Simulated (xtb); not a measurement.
Frequency calculation, with input and output: CH6AsGeN

System: CH6AsGeN, SMILES C=[N][GeH2][AsH2].
Method: GFN1-xTB (xtb 6.7.1).

The geometry was optimised with GFN1-xTB.

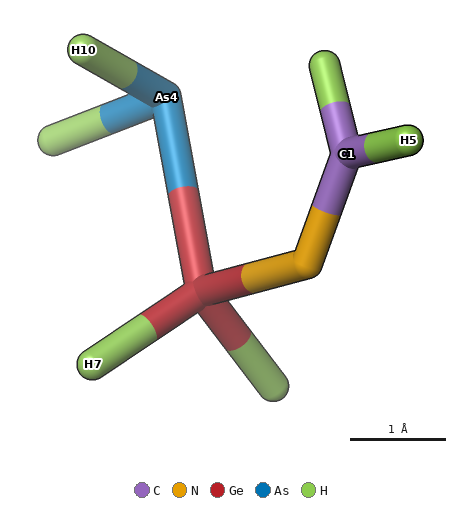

Fig. 1: The input geometry (stick view, seen at a tilt; atoms are numbered from 1 in the order of the input). Sticks mark near contacts. Bond lengths as drawn: As–Ge 2.35 Å, As–H 1.48 to 1.49 Å, C–H 1.09 to 1.10 Å, C–N 1.26 Å, Ge–H 1.49 Å and Ge–N 1.89 Å.

The input (mol.xyz):
```
10

C     -0.91918600     0.05970600    -1.70882900
N     -0.78600500    -0.94824500    -0.96330500
Ge    -0.01403600    -0.82618300     0.75821100
As     0.56017800     1.41517000     1.17604100
H     -1.37115900    -0.03631800    -2.69465900
H     -0.60974000     1.08599400    -1.45458200
H      1.04118300    -1.87515500     0.74703400
H     -1.06873800    -1.37062700     1.65181000
H      1.49006900     1.11999600     2.29497800
H      1.67742300     1.37567100     0.19329900
```

File xcontrol:
```
$hess
   sccacc=3
$end
```

Hardware: 1 thread of Intel Xeon @ 2.70GHz, 189 GiB of memory available, shared host.

Launched with:
```bash
xtb -I xcontrol --hess --gfn 1 -- mol.xyz > mol.out
```

Log:
```
* xtb version 6.7.1
   ID    Z sym.   atoms
    1    6 C      1
    2    7 N      2
    3   32 Ge     3
    4   33 As     4
    5    1 H      5-10

           -------------------------------------------------
          |                Calculation Setup                |
           -------------------------------------------------

          program call               : xtb -I xcontrol --hess --gfn 1 -- mol.xyz
          coordinate file            : mol.xyz
          omp threads                :                     1

           -------------------------------------------------
          |                 G F N 1 - x T B                 |
           -------------------------------------------------

      * Hamiltonian:
        H0-scaling (s, p, d)           1.850000    2.250000    2.000000
        zeta-weighting                 0.000000
      * Dispersion:
        s8                             2.400000
        a1                             0.630000
        a2                             5.000000
        s9                             0.000000
      * Repulsion:
        kExp                           1.500000
        rExp                           1.000000
      * Coulomb:
        alpha                          2.000000
        third order                    atomic
        anisotropic                    false
      * Halogen bond correction:
        rad-scale                      1.300000
        damping                        0.440000

          ...................................................
          :                      SETUP                      :
          :.................................................:
          :  # basis functions                  40          :
          :  # atomic orbitals                  38          :
          :  # shells                           22          :
          :  # electrons                        24          :
          :  # halogen bonds                     0          :
          :  max. iterations                   250          :
          :  Hamiltonian                  GFN1-xTB          :
          :  restarted?                      false          :
          :  GBSA solvation                  false          :
          :  PC potential                    false          :
          :  electronic temp.          300.0000000     K    :
          :  accuracy                    1.0000000          :
          :  -> integral cutoff          0.2500000E+02      :
          :  -> integral neglect         0.1000000E-07      :
          :  -> SCF convergence          0.1000000E-05 Eh   :
          :  -> wf. convergence          0.2000000E-04 e    :
          :  Broyden damping             0.4000000          :
          :  net charge                          0          :
          :  unpaired electrons                  0          :
          ...................................................

 iter      E             dE          RMSdq      gap      omega  full diag
   1    -12.5315232 -0.125315E+02  0.571E+00    3.70       0.0  T
   2    -12.4537512  0.777719E-01  0.415E+00    3.11       1.0  T
   3    -12.1840555  0.269696E+00  0.423E+00    2.99       1.0  T
   4    -12.5512121 -0.367157E+00  0.179E+00    3.29       1.0  T
   5    -12.6511830 -0.999709E-01  0.363E-01    3.42       1.0  T
   6    -12.6541384 -0.295544E-02  0.108E-01    3.39       1.0  T
   7    -12.6542218 -0.834128E-04  0.477E-02    3.39       1.0  T
   8    -12.6542231 -0.126608E-05  0.283E-02    3.39       1.1  T
   9    -12.6542416 -0.185233E-04  0.309E-03    3.39      10.2  T
  10    -12.6542417 -0.833158E-07  0.145E-03    3.39      21.8  T
  11    -12.6542417 -0.445417E-07  0.399E-04    3.39      79.3  T
  12    -12.6542417 -0.298871E-08  0.145E-04    3.39     218.2  T
  13    -12.6542417 -0.360755E-09  0.181E-05    3.39    1745.9  T

   *** convergence criteria satisfied after 13 iterations ***

         #    Occupation            Energy/Eh            Energy/eV
      -------------------------------------------------------------
         1        2.0000           -0.7378282             -20.0773
       ...           ...                  ...                  ...
         6        2.0000           -0.5036239             -13.7043
         7        2.0000           -0.4921537             -13.3922
         8        2.0000           -0.4854426             -13.2096
         9        2.0000           -0.4746179             -12.9150
        10        2.0000           -0.4556792             -12.3997
        11        2.0000           -0.4270650             -11.6210
        12        2.0000           -0.3898285             -10.6078 (HOMO)
        13                         -0.2652519              -7.2179 (LUMO)
        14                         -0.2256917              -6.1414
        15                         -0.2146535              -5.8410
        16                         -0.1908278              -5.1927
        17                         -0.1740031              -4.7349
       ...                                ...                  ...
        38                          1.0454933              28.4493
      -------------------------------------------------------------
                  HL-Gap            0.1245766 Eh            3.3899 eV
             Fermi-level           -0.3275402 Eh           -8.9128 eV

 SCC (total)                   0 d,  0 h,  0 min,  0.021 sec
 SCC setup                      ...        0 min,  0.000 sec (  0.866%)
 Dispersion                     ...        0 min,  0.000 sec (  0.303%)
 classical contributions        ...        0 min,  0.000 sec (  0.120%)
 integral evaluation            ...        0 min,  0.005 sec ( 23.149%)
 iterations                     ...        0 min,  0.007 sec ( 32.984%)
 molecular gradient             ...        0 min,  0.009 sec ( 41.361%)
 printout                       ...        0 min,  0.000 sec (  1.140%)

         :::::::::::::::::::::::::::::::::::::::::::::::::::::
         ::                     SUMMARY                     ::
         :::::::::::::::::::::::::::::::::::::::::::::::::::::
         :: total energy             -12.545595765724 Eh    ::
         :: gradient norm              0.000030818466 Eh/a0 ::
         :: HOMO-LUMO gap              3.389901990610 eV    ::
         ::.................................................::
         :: SCC energy               -12.654241735182 Eh    ::
         :: -> electrostatic           0.031550627232 Eh    ::
         :: repulsion energy           0.112373509945 Eh    ::
         :: dispersion energy         -0.003727540488 Eh    ::
         :: halogen bond corr.         0.000000000000 Eh    ::
         :: add. restraining           0.000000000000 Eh    ::
         :: total charge               0.000000000000 e     ::
         :::::::::::::::::::::::::::::::::::::::::::::::::::::

           -------------------------------------------------
          |                Numerical Hessian                |
           -------------------------------------------------
step length          :   0.00500
SCC accuracy         :   3.00000
Hessian scale factor :   1.00000
frozen atoms in %    :   0.00000    0
RMS gradient         :   0.00003
estimated CPU  time      0.02 min

writing file <hessian>.

 projected vibrational frequencies (cm⁻¹)
eigval :       -0.00    -0.00    -0.00     0.00     0.00     0.00
eigval :       89.50    97.22   119.26   272.97   301.38   332.89
eigval :      465.46   480.36   598.26   619.93   671.49   696.32
eigval :      875.61   956.65  1023.55  1148.26  1434.42  1671.10
eigval :     2030.60  2067.88  2162.33  2192.99  2833.94  3026.01
           -------------------------------------------------
          |                Property Printout                |
           -------------------------------------------------

    * Orbital Energies and Occupations

         #    Occupation            Energy/Eh            Energy/eV
      -------------------------------------------------------------
         1        2.0000           -0.7378283             -20.0773
         2        2.0000           -0.7317878             -19.9130
         3        2.0000           -0.6243737             -16.9901
         4        2.0000           -0.5964341             -16.2298
         5        2.0000           -0.5486201             -14.9287
         6        2.0000           -0.5036240             -13.7043
         7        2.0000           -0.4921538             -13.3922
         8        2.0000           -0.4854427             -13.2096
         9        2.0000           -0.4746180             -12.9150
        10        2.0000           -0.4556792             -12.3997
        11        2.0000           -0.4270651             -11.6210
        12        2.0000           -0.3898286             -10.6078 (HOMO)
        13                         -0.2652520              -7.2179 (LUMO)
        14                         -0.2256918              -6.1414
        15                         -0.2146536              -5.8410
        16                         -0.1908278              -5.1927
        17                         -0.1740031              -4.7349
        18                         -0.1496854              -4.0731
        19                         -0.1315203              -3.5788
        20                         -0.1131450              -3.0788
        21                         -0.0951008              -2.5878
        22                         -0.0861804              -2.3451
        23                         -0.0760790              -2.0702
       ...                                ...                  ...
        38                          1.0454932              28.4493
      -------------------------------------------------------------
                  HL-Gap            0.1245766 Eh            3.3899 eV
             Fermi-level           -0.3275403 Eh           -8.9128 eV

  Mulliken/CM5 charges         n(s)   n(p)   n(d)
     1C     0.16395  0.16197   1.026  2.810  0.000
     2N    -0.36009 -0.53940   1.594  3.766  0.000
     3Ge    0.16829  0.07882   1.371  2.016  0.445
     4As    0.08083 -0.04686   1.822  3.066  0.031
     5H     0.01849  0.08094   0.982  0.000  0.000
     6H     0.00220  0.06458   0.998  0.000  0.000
     7H    -0.04561  0.02449   1.046  0.000  0.000
     8H    -0.05052  0.02015   1.051  0.000  0.000
     9H     0.00984  0.07620   0.990  0.000  0.000
    10H     0.01260  0.07910   0.987  0.000  0.000

Wiberg/Mayer (AO) data.
largest (>0.10) Wiberg bond orders for each atom

 ---------------------------------------------------------------------------
     #   Z sym  total        # sym  WBO       # sym  WBO       # sym  WBO
 ---------------------------------------------------------------------------
     1   6 C    3.971 --     2 N    1.926     5 H    0.970     6 H    0.949
                             3 Ge   0.101
     2   7 N    3.082 --     1 C    1.926     3 Ge   1.022
     3  32 Ge   4.210 --     4 As   1.098     2 N    1.022     8 H    0.923
                             7 H    0.916     1 C    0.101
     4  33 As   3.097 --     3 Ge   1.098     9 H    0.935    10 H    0.925
     5   1 H    1.024 --     1 C    0.970
     6   1 H    1.007 --     1 C    0.949
     7   1 H    0.999 --     3 Ge   0.916
     8   1 H    0.997 --     3 Ge   0.923
     9   1 H    1.002 --     4 As   0.935
    10   1 H    1.002 --     4 As   0.925
 ---------------------------------------------------------------------------

Topologies differ in total number of bonds
Writing topology from bond orders to xtbtopo.mol

 dipole moment from electron density (au)
     X       Y       Z
   0.4437   0.9088   0.0981  total (Debye):    2.583

           -------------------------------------------------
          |               Frequency Printout                |
           -------------------------------------------------
 projected vibrational frequencies (cm⁻¹)
eigval :       -0.00    -0.00    -0.00     0.00     0.00     0.00
eigval :       89.50    97.22   119.26   272.97   301.38   332.89
eigval :      465.46   480.36   598.26   619.93   671.49   696.32
eigval :      875.61   956.65  1023.55  1148.26  1434.42  1671.10
Molecule has no symmetry elements
It seems to be the C1 point group
eigval :     2030.60  2067.88  2162.33  2192.99  2833.94  3026.01
 reduced masses (amu)
   1: 44.72   2: 61.30   3: 64.47   4: 65.42   5: 60.91   6: 19.90   7: 25.23   8: 13.31
   9: 12.11  10: 51.93  11: 38.03  12:  5.27  13:  2.14  14: 21.60  15:  3.40  16:  5.48
  17:  3.33  18:  2.40  19:  1.76  20:  4.04  21:  2.01  22:  4.58  23:  2.11  24: 12.35
  25:  1.88  26:  1.96  27:  2.02  28:  1.69  29:  1.72  30:  1.78
 IR intensities (km·mol⁻¹)
   1:  0.51   2:  0.87   3:  0.34   4:  0.02   5:  0.06   6:  0.67   7:  4.08   8: 24.94
   9:  3.82  10:  1.80  11:  8.30  12: 27.21  13:  4.16  14: 56.83  15: 18.20  16: 65.72
  17:245.13  18: 64.79  19:232.16  20: 14.69  21: 92.77  22: 36.53  23:  5.15  24: 42.88
  25:499.66  26:629.96  27:507.31  28:301.16  29:115.34  30: 80.20
 Raman intensities (Ä⁴*amu⁻¹)
   1:  0.00   2:  0.00   3:  0.00   4:  0.00   5:  0.00   6:  0.00   7:  0.00   8:  0.00
   9:  0.00  10:  0.00  11:  0.00  12:  0.00  13:  0.00  14:  0.00  15:  0.00  16:  0.00
  17:  0.00  18:  0.00  19:  0.00  20:  0.00  21:  0.00  22:  0.00  23:  0.00  24:  0.00
  25:  0.00  26:  0.00  27:  0.00  28:  0.00  29:  0.00  30:  0.00
 output can be read by thermo (or use thermo option).
 writing <g98.out> molden fake output.
 recommended (thermochemical) frequency scaling factor: 1.0
           -------------------------------------------------
          |             Thermodynamic Functions             |
           -------------------------------------------------

c1  symmetry found (for desy threshold:  0.10E+00) used in thermo

          ...................................................
          :                      SETUP                      :
          :.................................................:
          :  # frequencies                          24      :
          :  # imaginary freq.                       0      :
          :  linear?                             false      :
          :  only rotor calc.                    false      :
          :  symmetry                               c1      :
          :  rotational number                       1      :
          :  scaling factor                  1.0000000      :
          :  rotor cutoff                   50.0000000 cm⁻¹ :
          :  imag. cutoff                  -20.0000000 cm⁻¹ :
          :.................................................:

    mode    ω/cm⁻¹     T·S(HO)/kcal·mol⁻¹    T·S(FR)/kcal·mol⁻¹   T·S(vib)
   ------------------------------------------------------------------------
       1     89.50    -1.09446 ( 91.13%)    -0.88385 (  8.87%)    -1.07577
       2     97.22    -1.04630 ( 93.46%)    -0.85938 (  6.54%)    -1.03408
       3    119.26    -0.92792 ( 97.00%)    -0.79887 (  3.00%)    -0.92406
       4    272.97    -0.47028 ( 99.89%)    -0.55366 (  0.11%)    -0.47038
   ------------------------------------------------------------------------

   temp. (K)  partition function   enthalpy   heat capacity  entropy
                                   cal/mol     cal/K/mol   cal/K/mol   J/K/mol
 298.15  VIB   60.0                 2920.312     18.756     17.817
         ROT  0.285E+06              888.752      2.981     27.939
         INT  0.171E+08             3809.064     21.737     45.756
         TR   0.233E+28             1481.254      4.968     41.445
         TOT                        5290.3184    26.7051    87.2008   364.8481

       T/K    H(0)-H(T)+PV         H(T)/Eh          T*S/Eh         G(T)/Eh
   ------------------------------------------------------------------------
    298.15    0.843066E-02    0.680466E-01    0.414319E-01    0.266147E-01
   ------------------------------------------------------------------------

         :::::::::::::::::::::::::::::::::::::::::::::::::::::
         ::                  THERMODYNAMIC                  ::
         :::::::::::::::::::::::::::::::::::::::::::::::::::::
         :: total free energy         -12.518981033782 Eh   ::
         ::.................................................::
         :: total energy              -12.545595765731 Eh   ::
         :: zero point energy           0.059615981019 Eh   ::
         :: G(RRHO) w/o ZPVE           -0.033001249071 Eh   ::
         :: G(RRHO) contrib.            0.026614731948 Eh   ::
         :::::::::::::::::::::::::::::::::::::::::::::::::::::

           -------------------------------------------------
          | TOTAL ENERGY              -12.545595765731 Eh   |
          | TOTAL ENTHALPY            -12.477549125691 Eh   |
          | TOTAL FREE ENERGY         -12.518981033782 Eh   |
          | GRADIENT NORM               0.000030806152 Eh/α |
          | HOMO-LUMO GAP               3.389900834200 eV   |
           -------------------------------------------------

------------------------------------------------------------------------
------------------------------------------------------------------------
 total:
 *  cpu-time:     0 d,  0 h,  0 min,  0.721 sec
 * ratio c/w:     0.987 speedup
 SCF:
 *  cpu-time:     0 d,  0 h,  0 min,  0.021 sec
 * ratio c/w:     0.986 speedup
 analytical hessian:
 *  cpu-time:     0 d,  0 h,  0 min,  0.687 sec
 * ratio c/w:     0.987 speedup
```

File vibspectrum:
```
$vibrational spectrum
#  mode     symmetry     wave number   IR intensity    selection rules
#                         cm**(-1)      (km*mol⁻¹)        IR
     1                      -0.00         0.00000          -
     2                      -0.00         0.00000          -
     3                      -0.00         0.00000          -
     4                       0.00         0.00000          -
     5                       0.00         0.00000          -
     6                       0.00         0.00000          -
     7        a             89.50         4.08310         YES
     8        a             97.22        24.93718         YES
     9        a            119.26         3.82434         YES
    10        a            272.97         1.80429         YES
    11        a            301.38         8.29627         YES
    12        a            332.89        27.20572         YES
    13        a            465.46         4.15926         YES
    14        a            480.36        56.82782         YES
    15        a            598.26        18.20282         YES
    16        a            619.93        65.72115         YES
    17        a            671.49       245.13337         YES
    18        a            696.32        64.79481         YES
    19        a            875.61       232.16160         YES
    20        a            956.65        14.68551         YES
    21        a           1023.55        92.77170         YES
    22        a           1148.26        36.52852         YES
    23        a           1434.42         5.15327         YES
    24        a           1671.10        42.87574         YES
    25        a           2030.60       499.66256         YES
    26        a           2067.88       629.95538         YES
    27        a           2162.33       507.31089         YES
    28        a           2192.99       301.15627         YES
    29        a           2833.94       115.34202         YES
    30        a           3026.01        80.19790         YES
$end
```

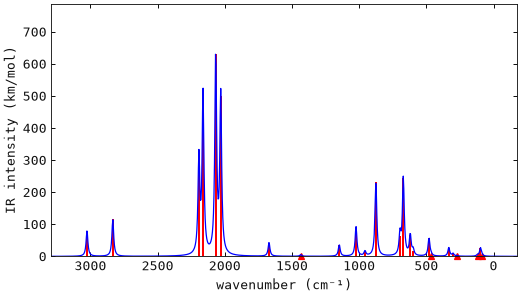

Fig. 2: Harmonic infrared spectrum, unscaled: sticks (degenerate modes added up, dark ones marked on the axis) with a Lorentzian envelope of 16 cm⁻¹ full width, scaled to the tallest stick. 24 modes from 90 to 3026 cm⁻¹, none imaginary. The strongest line is at 2068 cm⁻¹ (630 km/mol).

Results in brief:

| quantity | value |
| --- | --- |
| outcome | converged |
| electrons treated | 24 |
| total energy | −12.545596 hartree |
| dispersion energy | −0.003728 hartree |
| basis functions | 40 |
| HOMO | −10.61 eV |
| LUMO | −7.22 eV |
| zero-point energy | 0.059616 hartree |
| dipole moment | 2.58 D |
| wavenumbers, lowest and highest | 90 and 3026 cm⁻¹ |
| wall time | 0.77 s |
| peak memory | 0.072 GiB |

Notes:

Settings chosen away from the usual ones: method = gfn1-xtb; task = frequencies; x = {"hess_scc_accuracy": 3}; geo = {"prev": "A"}. These settings are looser than, or depart from, a standard set-up, so the numbers are not reference values for this system.
